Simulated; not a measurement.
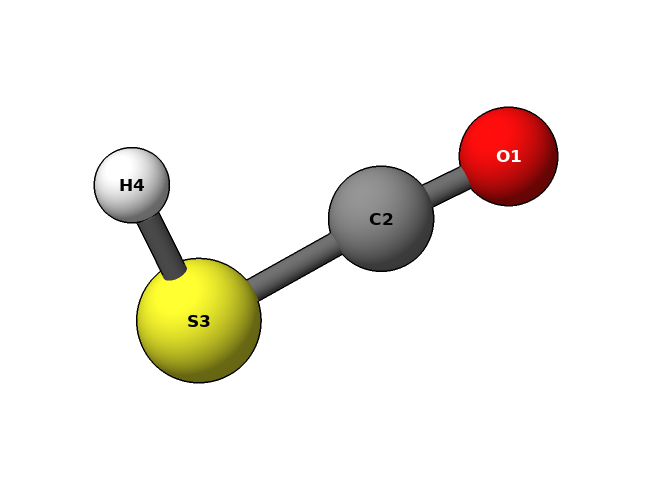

The questions are on Mulliken charges. State: charge +1, singlet. The geometry was computed by an optimisation with PBE0-D4/def2-TZVP. No frequency run is at hand to confirm it as a minimum. Properties computed with RKS PBE0-D4/def2-TZVP.

Give the Mulliken charges atom by atom.

```
atom  value (e)
  O1       0.14
  C2       0.31
  S3       0.27
  H4       0.28
```

Mulliken values depend strongly on the basis set and can even reverse the polarity of a bond.

Cost: the PBE0-D4/def2-TZVP run behind this (4 atoms in its input) took 6 s of wall time on 2 threads of Intel Xeon Platinum 8488C. The host was shared, and the program was a development build.
